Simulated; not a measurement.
# What GeCl2 (built on the sites of a database entry of GeI2) distorts into, part 2 of 2

Which phase does GeCl2 (built on the sites of a database entry of GeI2) fall into along its unstable mode, and how much energy does it gain?

DFT PBEsol, scalar-relativistic, plane waves, PAW.

So far. Step 4 (The mode frozen in, largest atomic shift 0.22 Å): The run ends at a pressure of 1.41 GPa, with forces up to 0.34 eV/Å. Step 5 (Energy along the mode, all amplitudes (two of the runs …): The lowest of the steps tried is at 0.22 Å, 24.0 meV/atom below the parent; the bottom of the well need not coincide with a step.

The structure was built from a prototype and need not be the compound's stable phase.

**6. Relaxation from the frozen mode**

Starting from the lowest point found, all atoms and the cell are let go, so that strain and other modes of the same symmetry can join in.

The input, input.yaml:

```yaml
crystal:
  lattice:
    - [5.2768e-06, -6.4127781522, 0.0]
    - [-5.5536261502, -3.2063936459, 0.0]
    - [0.0, 0.0, -7.3641441205]
  atoms:
    - { symbol: Ge, position: [0.0, 0.0, 0.0298739889] }
    - { symbol: Ge, position: [0.6666666667, 0.6666666667, -0.0298744832] }
    - { symbol: Ge, position: [0.3333333333, 0.3333333333, 4.943e-07] }
    - { symbol: Cl, position: [0.3669943922, 0.6498360901, 0.7784488679] }
    - { symbol: Cl, position: [0.9831704197, 0.3669943922, 0.7784487608] }
    - { symbol: Cl, position: [0.6498364092, -0.0168310928, 0.7784488143] }
    - { symbol: Cl, position: [0.2996722745, 0.6834972432, 0.2215512392] }
    - { symbol: Cl, position: [1.0168295803, 0.2996722745, 0.2215511321] }
    - { symbol: Cl, position: [0.6834969241, 0.0168310928, 0.2215511857] }
kpoints:
  mp_grid: { grid: [6, 6, 4] }
hamiltonian:
  xc: pbesol
scf:
  occupations: { method: fixed }
output:
  forces: true
  stress: true
  eigenvalues: true
relax:
  adjacent_minimum: "off"
  f_tol: 0.002
  max_steps: 120
  cell: { stress_tol: 0.03 }
```

Run with:

```console
> dft run input.yaml --threads 4 --pin off --max-ram 7168MiB --backend cpu --events-out ev --progress --plain --runs-dir out
```

Numbers of over 12 decimals in the logs are rounded to 6 here.

What it wrote:

```text
[...]
Crystal: 9 atoms, lattice volume = 262.268 Å³
Basis set: ecut = 420 eV, 5173 PW (Γ), exchange–correlation on 90×90×100 points (8 copies of the dense FFT grid, shifted against one another)
Bands: 51, of which v1, the nominal top of the filled ones, is band 42 counted from 1 (41 counted from 0)
Symmetry: 6 space group operations
[...]
k-points: 24 of 144 (time reversal used)
[...]
SCF iter   1: F=—  HF=-19131.324860 eV  |F-HF|=—  |Δ(HF+E_count)|=         —  Δρ=4.52e-3  dr2=8.64e-2  ethr=1.77e-3  ⟨swp⟩=5.0  Hψ=3958  notcnv=0  defer=160
[...]
SCF iter   8: F=-19131.300918 eV  HF=-19131.300918 eV  |F-HF|=7.04e-9  |Δ(HF+E_count)|=   3.48e-7  Δρ=2.44e-6  dr2=1.40e-8  ethr=1.19e-10  ⟨swp⟩=11.3  Hψ=5643  notcnv=0
SCF 1 converged in 8 iterations: F = -19131.300918 eV  dr2 = 1.40e-8
[...]
relax step   1: F+E_penalty+E_count = -19131.30091784 eV  Δ(F+E_penalty+E_count) = +0.000e0 eV  max|allowed force component| = 2.373e-1 eV/Å  Δτ_max = 0.0000 Å  P = +1.410 GPa  Ω = 262.268 Å³  (8 SCF iters, dr2 threshold 1.00e-7 eV, accepted)
Crystal: 9 atoms, lattice volume = 270.771 Å³
Basis set: ecut = 420 eV, 5269 PW (Γ), exchange–correlation on 90×90×100 points (8 copies of the dense FFT grid, shifted against one another)
[...]
iter 1 solved again at ethr=2.36e-4 eV; its pass at ethr=3.10e-3 eV (dr2=1.98e-1 eV) is discarded
[...]
SCF iter   7: F=-19131.463978 eV  HF=-19131.463977 eV  |F-HF|=9.15e-7  |Δ(HF+E_count)|=   1.18e-5  Δρ=8.80e-6  dr2=5.72e-7  ethr=1.07e-9  ⟨swp⟩=9.0  Hψ=6417  notcnv=0
SCF 2 converged in 7 iterations: F = -19131.463978 eV  dr2 = 5.72e-7
[...]
relax step   2: F+E_penalty+E_count = -19131.46397841 eV  Δ(F+E_penalty+E_count) = -1.631e-1 eV  max|allowed force component| = 7.648e-1 eV/Å  Δτ_max = 0.1965 Å  P = -1.350 GPa  Ω = 270.771 Å³  energy of the carried Pulay correction = -4.107e-4 eV  (7 SCF iters, dr2 threshold 9.00e-7 eV, accepted)
Crystal: 9 atoms, lattice volume = 278.566 Å³
Basis set: ecut = 420 eV, 5437 PW (Γ), exchange–correlation on 90×90×100 points (8 copies of the dense FFT grid, shifted against one another)
[...]
SCF iter   7: F=-19131.553815 eV  HF=-19131.553814 eV  |F-HF|=4.17e-7  |Δ(HF+E_count)|=   4.73e-6  Δρ=5.44e-6  dr2=1.20e-7  ethr=1.07e-9  ⟨swp⟩=9.6  Hψ=5689  notcnv=0
SCF 3 converged in 7 iterations: F = -19131.553815 eV  dr2 = 1.20e-7
relax step   3: F+E_penalty+E_count = -19131.55381457 eV  Δ(F+E_penalty+E_count) = -8.984e-2 eV  max|allowed force component| = 5.814e-1 eV/Å  Δτ_max = 0.0650 Å  P = -1.020 GPa  Ω = 278.566 Å³  energy of the carried Pulay correction = -7.759e-4 eV  (7 SCF iters, dr2 threshold 9.00e-7 eV, accepted)
[... from here on, the SCF cycles and remarks between the steps are left out ...]
relax step   4: F+E_penalty+E_count = -19131.66378568 eV  Δ(F+E_penalty+E_count) = -1.100e-1 eV  max|allowed force component| = 3.431e-1 eV/Å  Δτ_max = 0.1304 Å  P = -0.683 GPa  Ω = 294.201 Å³  energy of the carried Pulay correction = -1.478e-3 eV  (7 SCF iters, dr2 threshold 9.00e-7 eV, accepted)
relax step   5: F+E_penalty+E_count = -19131.82542792 eV  Δ(F+E_penalty+E_count) = -1.616e-1 eV  max|allowed force component| = 1.921e-1 eV/Å  Δτ_max = 0.2000 Å  P = -0.026 GPa  Ω = 301.191 Å³  energy of the carried Pulay correction = -1.779e-3 eV  (7 SCF iters, dr2 threshold 9.00e-7 eV, accepted)
relax step   6: F+E_penalty+E_count = -19131.93055977 eV  Δ(F+E_penalty+E_count) = -1.051e-1 eV  max|allowed force component| = 6.538e-2 eV/Å  Δτ_max = 0.1911 Å  P = -0.053 GPa  Ω = 309.199 Å³  energy of the carried Pulay correction = -2.115e-3 eV  (7 SCF iters, dr2 threshold 9.00e-7 eV, accepted)
relax step   7: F+E_penalty+E_count = -19131.97136805 eV  Δ(F+E_penalty+E_count) = -4.081e-2 eV  max|allowed force component| = 1.305e-1 eV/Å  Δτ_max = 0.1901 Å  P = -0.468 GPa  Ω = 315.341 Å³  energy of the carried Pulay correction = -2.367e-3 eV  (7 SCF iters, dr2 threshold 2.67e-7 eV, accepted)
relax step   8: F+E_penalty+E_count = -19131.98317690 eV  Δ(F+E_penalty+E_count) = -1.181e-2 eV  max|allowed force component| = 3.188e-2 eV/Å  Δτ_max = 0.0484 Å  P = -0.226 GPa  Ω = 305.841 Å³  energy of the carried Pulay correction = -1.975e-3 eV  (6 SCF iters, dr2 threshold 9.00e-7 eV, accepted)
relax step   9: F+E_penalty+E_count = -19131.98589128 eV  Δ(F+E_penalty+E_count) = -2.714e-3 eV  max|allowed force component| = 4.697e-2 eV/Å  Δτ_max = 0.0994 Å  P = +0.169 GPa  Ω = 287.460 Å³  energy of the carried Pulay correction = -1.180e-3 eV  (8 SCF iters, dr2 threshold 1.95e-7 eV, accepted)
relax step  10: F+E_penalty+E_count = -19131.98927626 eV  Δ(F+E_penalty+E_count) = -3.385e-3 eV  max|allowed force component| = 6.612e-2 eV/Å  Δτ_max = 0.0857 Å  P = +0.214 GPa  Ω = 284.069 Å³  energy of the carried Pulay correction = -1.027e-3 eV  (7 SCF iters, dr2 threshold 1.38e-7 eV, accepted)
relax step  11: F+E_penalty+E_count = -19131.99054557 eV  Δ(F+E_penalty+E_count) = -1.269e-3 eV  max|allowed force component| = 1.578e-2 eV/Å  Δτ_max = 0.0507 Å  P = -0.118 GPa  Ω = 293.966 Å³  energy of the carried Pulay correction = -1.467e-3 eV  (7 SCF iters, dr2 threshold 2.73e-7 eV, accepted)
relax step  12: F+E_penalty+E_count = -19131.99165012 eV  Δ(F+E_penalty+E_count) = -1.105e-3 eV  max|allowed force component| = 1.355e-2 eV/Å  Δτ_max = 0.0174 Å  P = +0.021 GPa  Ω = 289.278 Å³  energy of the carried Pulay correction = -1.261e-3 eV  (7 SCF iters, dr2 threshold 4.40e-8 eV, accepted)
relax step  13: F+E_penalty+E_count = -19131.99174848 eV  Δ(F+E_penalty+E_count) = -9.836e-5 eV  max|allowed force component| = 1.272e-2 eV/Å  Δτ_max = 0.0033 Å  P = +0.027 GPa  Ω = 288.771 Å³  energy of the carried Pulay correction = -1.238e-3 eV  (6 SCF iters, dr2 threshold 1.15e-8 eV, accepted)
relax step  14: F+E_penalty+E_count = -19131.99184805 eV  Δ(F+E_penalty+E_count) = -9.957e-5 eV  max|allowed force component| = 6.607e-3 eV/Å  Δτ_max = 0.0056 Å  P = +0.020 GPa  Ω = 287.922 Å³  energy of the carried Pulay correction = -1.201e-3 eV  (6 SCF iters, dr2 threshold 1.01e-8 eV, accepted)
relax step  15: F+E_penalty+E_count = -19131.99192898 eV  Δ(F+E_penalty+E_count) = -8.094e-5 eV  max|allowed force component| = 2.990e-3 eV/Å  Δτ_max = 0.0048 Å  P = +0.009 GPa  Ω = 287.121 Å³  energy of the carried Pulay correction = -1.165e-3 eV  (7 SCF iters, dr2 threshold 2.73e-9 eV, accepted)
relax step  16: F+E_penalty+E_count = -19131.99196361 eV  Δ(F+E_penalty+E_count) = -3.463e-5 eV  max|allowed force component| = 1.969e-3 eV/Å  Δτ_max = 0.0021 Å  P = -0.001 GPa  Ω = 286.786 Å³  energy of the carried Pulay correction = -1.150e-3 eV  (7 SCF iters, dr2 threshold 5.59e-10 eV, accepted)
relax step  17: F+E_penalty+E_count = -19132.00312596 eV  Δ(F+E_penalty+E_count) = -1.116e-2 eV  max|allowed force component| = 2.526e-3 eV/Å  Δτ_max = 0.0000 Å  P = +0.087 GPa  Ω = 286.786 Å³  stress off target by 1.27e-1 GPa  SCF on the basis re-selected at this cell (its energy is not comparable with the rows above)  (10 SCF iters)
relax step  18: F+E_penalty+E_count = -19132.00378875 eV  Δ(F+E_penalty+E_count) = -6.628e-4 eV  max|allowed force component| = 6.783e-3 eV/Å  Δτ_max = 0.0170 Å  P = +0.008 GPa  Ω = 289.567 Å³  energy of the carried Pulay correction = -1.410e-4 eV  (7 SCF iters, dr2 threshold 4.03e-8 eV, accepted)
relax step  19: F+E_penalty+E_count = -19132.00378425 eV  Δ(F+E_penalty+E_count) = +4.493e-6 eV  max|allowed force component| = 2.538e-3 eV/Å  Δτ_max = 0.0030 Å  P = -0.010 GPa  Ω = 290.003 Å³  energy of the carried Pulay correction = -1.651e-4 eV  (6 SCF iters, dr2 threshold 2.88e-9 eV, accepted)
relax step  20: F+E_penalty+E_count = -19132.00379173 eV  Δ(F+E_penalty+E_count) = -7.475e-6 eV  max|allowed force component| = 1.574e-3 eV/Å  Δτ_max = 0.0013 Å  P = -0.002 GPa  Ω = 289.982 Å³  energy of the carried Pulay correction = -1.640e-4 eV  (6 SCF iters, dr2 threshold 4.03e-10 eV, accepted)
[...]
SCF iter   8: F=-19132.003934 eV  HF=-19132.003934 eV  |F-HF|=1.82e-11  |Δ(HF+E_count)|=  2.66e-10  Δρ=4.49e-8  dr2=1.60e-11  ethr=1.00e-12  ⟨swp⟩=11.9  Hψ=5841  notcnv=0
SCF 21 converged in 8 iterations: F = -19132.003934 eV  dr2 = 1.60e-11
relax step  21: F+E_penalty+E_count = -19132.00393412 eV  Δ(F+E_penalty+E_count) = -1.424e-4 eV  max|allowed force component| = 1.611e-3 eV/Å  Δτ_max = 0.0000 Å  P = -0.004 GPa  Ω = 289.982 Å³  stress off target by 4.98e-3 GPa  SCF on the basis re-selected at this cell (its energy is not comparable with the rows above)  (8 SCF iters)
[...]
SCF converged after 8 iterations
Free energy (F): -19132.003934 eV
[...]
Internal energy: -19132.003934 eV  (E = F + TS)
E sigma→0 (E₀):  -19132.003934 eV
Fermi energy:    1.274232 eV
[...]
--- Forces (eV/Å), atoms counted from 1 ---
  atom   1  Ge    -0.00000000    -0.00000000    -0.00161135
  atom   2  Ge     0.00000000     0.00000000     0.00161135
  atom   3  Ge     0.00000000     0.00000000     0.00000000
  atom   4  Cl    -0.00014262    -0.00088833    -0.00072622
  atom   5  Cl    -0.00069800     0.00056768    -0.00072622
  atom   6  Cl     0.00084063     0.00032065    -0.00072622
  atom   7  Cl    -0.00084063     0.00032065     0.00072622
  atom   8  Cl     0.00069800     0.00056768     0.00072622
  atom   9  Cl     0.00014263    -0.00088833     0.00072622
  max |Σ_I F_I| component: 6.29e-18 eV/Å
--- Stress (GPa, compression-positive) ---
       -0.002831      -0.000000      -0.000000
       -0.000000      -0.002831      -0.000000
       -0.000000      -0.000000      -0.004976
  P = ⅓ Tr σ = -0.0035 GPa (-0.035 kbar)
--- Band table (eV; the first three rows and the last of 24) ---
  k-point 0: bands = [... 38 lower, -0.2648, 0.1034, 0.2136, 0.4093, 3.7468, 4.9294, 5.1048, 5.1048, ... 5 higher]
  k-point 1: bands = [... 38 lower, -0.2381, 0.0726, 0.1555, 0.5186, 3.6857, 4.9724, 4.9725, 5.0983, ... 5 higher]
  k-point 2: bands = [... 38 lower, -0.2046, 0.0350, 0.0953, 0.6165, 3.6226, 4.8835, 4.8835, 5.2930, ... 5 higher]
  k-point 23: bands = [... 38 lower, -0.3036, 0.4576, 0.4576, 1.2742, 4.9359, 5.2613, 5.2613, 5.3215, ... 5 higher]
--- Relaxed structure (19 steps of the walk, 19 accepted, 2 SCFs on fresh bases) ---
  F+E_penalty+E_count = -19132.00393412 eV   max|allowed force component| = 1.611e-3 eV/Å   (the final SCF, on the basis selected at the relaxed cell)
  cell:  # Å, volume = 289.9817 Å³
    - [5.838642320329969e-6, -7.095606, 0]
    - [-6.144972, -3.547808, 0]
    - [0, 0, -6.650603]
  atoms:
    - { symbol: Ge, position: [1.5075839054875472e-18, -7.623219190875152e-19, 0.029902] }
    - { symbol: Ge, position: [0.666667, 0.666667, -0.029902] }
    - { symbol: Ge, position: [0.333333, 0.333333, -2.95240473760383e-17] }
    - { symbol: Cl, position: [0.508803, 0.509185, 0.769197] }
    - { symbol: Cl, position: [0.982012, 0.508803, 0.769197] }
    - { symbol: Cl, position: [0.509185, -0.017988, 0.769197] }
    - { symbol: Cl, position: [0.157863, 0.684655, 0.230803] }
    - { symbol: Cl, position: [1.157482, 0.157863, 0.230803] }
    - { symbol: Cl, position: [0.684655, 0.157482, 0.230803] }
```

The job ended after 3 min (4 threads of Arm Neoverse V1, shared host; peak memory 0.75 GiB; 12 min of CPU time).

The steps of the relaxation:

| step | energy less that of the first step (eV) | largest force component (eV/Å) | pressure (GPa) | volume (Å³) |
| --- | --- | --- | --- | --- |
| 1 | 0.0000 | 0.2373 | 1.41 | 262.27 |
| 2 | -0.1631 | 0.7648 | -1.35 | 270.77 |
| 3 | -0.2529 | 0.5814 | -1.02 | 278.57 |
| 4 | -0.3629 | 0.3431 | -0.68 | 294.20 |
| 5 | -0.5245 | 0.1921 | -0.03 | 301.19 |
| 6 | -0.6296 | 0.0654 | -0.05 | 309.20 |
| 7 | -0.6704 | 0.1305 | -0.47 | 315.34 |
| 8 | -0.6823 | 0.0319 | -0.23 | 305.84 |
| 9 | -0.6850 | 0.0470 | 0.17 | 287.46 |
| 10 | -0.6884 | 0.0661 | 0.21 | 284.07 |
| 11 | -0.6896 | 0.0158 | -0.12 | 293.97 |
| 12 | -0.6907 | 0.0136 | 0.02 | 289.28 |
| 13 | -0.6908 | 0.0127 | 0.03 | 288.77 |
| 14 | -0.6909 | 0.0066 | 0.02 | 287.92 |
| 15 | -0.6910 | 0.0030 | 0.01 | 287.12 |
| 16 | -0.6910 | 0.0020 | 0.00 | 286.79 |
| 17* | -0.7022 | 0.0025 | 0.09 | 286.79 |
| 18 | -0.7029 | 0.0068 | 0.01 | 289.57 |
| 19 | -0.7029 | 0.0025 | -0.01 | 290.00 |
| 20 | -0.7029 | 0.0016 | 0.00 | 289.98 |
| 21* | -0.7030 | 0.0016 | 0.00 | 289.98 |

Relaxation steps marked * repeat the geometry before them on a plane-wave basis chosen anew for their cell, so energy and pressure can jump there.

Forces are held to the 6 operations that the run works with; a distortion that breaks them can't arise in this run.

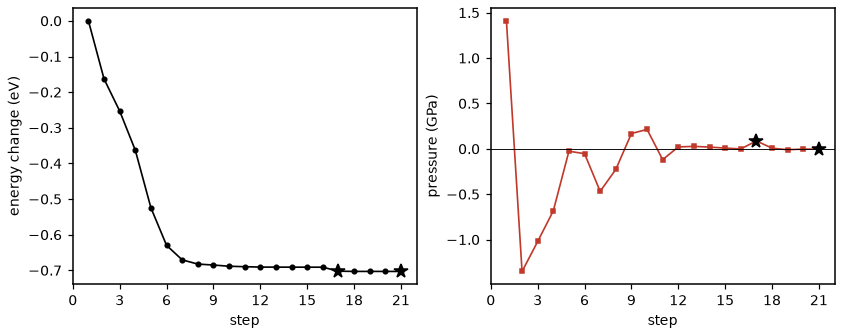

Energy and pressure along the relaxation. Stars mark steps on a basis chosen anew.

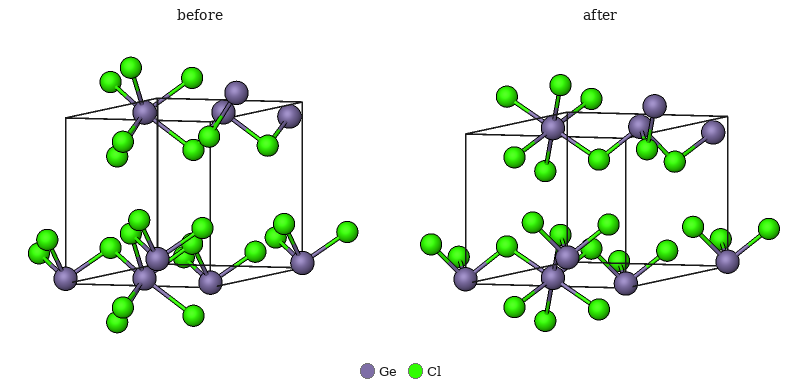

Before and after, at one scale.

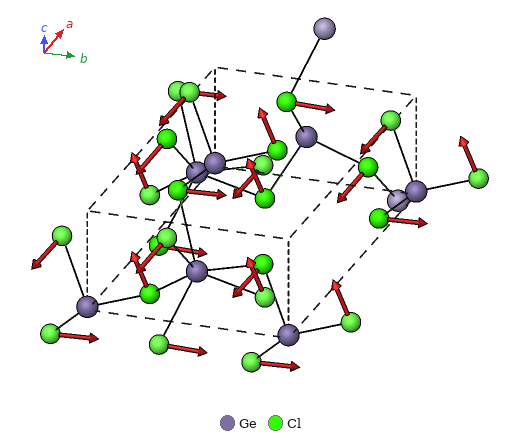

Displacements in the relaxation, exaggerated, measured against the changing cell; the longest in the cell stands for 1.00 Å. Some periodic images of atoms are drawn too.

| conventional cell, symmetrised | before | after | change |
| --- | --- | --- | --- |
| a (Å) | 6.413 | 7.096 | +10.6 % |
| b (Å) | 6.413 | 7.096 | +10.6 % |
| c (Å) | 7.364 | 6.651 | -9.7 % |
| volume (Å³/atom) | 29.14 | 32.22 | +10.6 % |

The atoms that moved most (Å, as changes of fractional coordinates times the final cell):

| atom | dx | dy | dz | length |
| --- | --- | --- | --- | --- |
| Cl8 | 0.871 | -0.495 | -0.062 | 1.004 |
| Cl7 | -0.007 | 1.002 | -0.062 | 1.004 |
| Cl6 | 0.007 | 1.002 | 0.062 | 1.004 |
| Cl4 | 0.864 | -0.507 | 0.062 | 1.004 |
| Cl9 | -0.864 | -0.507 | -0.062 | 1.004 |
| Cl5 | -0.871 | -0.495 | 0.062 | 1.004 |

Final coordinates:

```
Ge Cl
1.0
     0.00001   -7.09561    0.00000
    -6.14497   -3.54781    0.00000
     0.00000    0.00000   -6.65060
Ge Cl
3 6
Cartesian
  0.0000 0.0000 -0.1989
  -4.0966 -7.0956 0.1989
  -2.0483 -3.5478 0.0000
  -3.1289 -5.4168 -5.1156
  -3.1266 -8.7731 -5.1156
  0.1105 -3.5492 -5.1156
  -4.2072 -3.5492 -1.5350
  -0.9701 -8.7731 -1.5350
  -0.9677 -5.4168 -1.5350
```

Numbers from this step:

| Property | Result |
| --- | --- |
| pressure | -0.003546 GPa |
| gap on the k-mesh | 2.348 eV |
| volume per atom | 32.22 Å³ |

The distorted start has space group P321; the relaxation ends in P-3m1.

**7. Results**

```json
{
 "unstable mode of the parent": "q = (0.333, 0.333, 0), 117i cm⁻¹",
 "depth at the lowest point sampled": "24.0 meV/atom",
 "largest atomic shift at that point": "0.22 Å",
 "space group reached (within 0.01 Å)": "P-3m1",
 "energy gained over the parent (first relaxation, on the mesh of the frozen mode)": "102 meV/atom",
 "volume per atom, phase reached": "32.2 Å³",
 "gap on the k-mesh, phase reached": "2.35 eV"
}
```

What this shows: Along this mode the structure falls into P-3m1, 102 meV/atom below the parent. At the parent's cell the well is 23.99 meV/atom deep on the steps tried, with its lowest point at a shift of 0.22 Å. Relaxing atoms and cell changes the gain by +78.11 meV/atom against the lowest step (energies at zero smearing). Most of the total comes from this relaxation. The modes of the phase reached were not computed on this path. Of the 2 patterns followed to their end from this parent, this one reaches the lowest energy. Each path keeps the symmetry of its pattern, so a lower phase may lie along a pattern not tried. The q mesh is too sparse to interpolate, so only the solved wavevectors are given. The program warns that the interpolation holds no quadrupole term, so branches close to Γ can be off in this crystal. The volume moved by more than a tenth on the k mesh of the start, so the energy gain is rough. The starting cell was built on a prototype and not taken from a measurement, so the phase need not exist.

[Logs are printed without paths, hosts, clocks, repeated set-up lines and the standing remarks that a program may print on its own settings, such as how far it seeks lower states.]

[Hosts, paths, dates, database ids (printed as entryN), source tags and the programs' standing remarks are cut or masked in the printed files.]
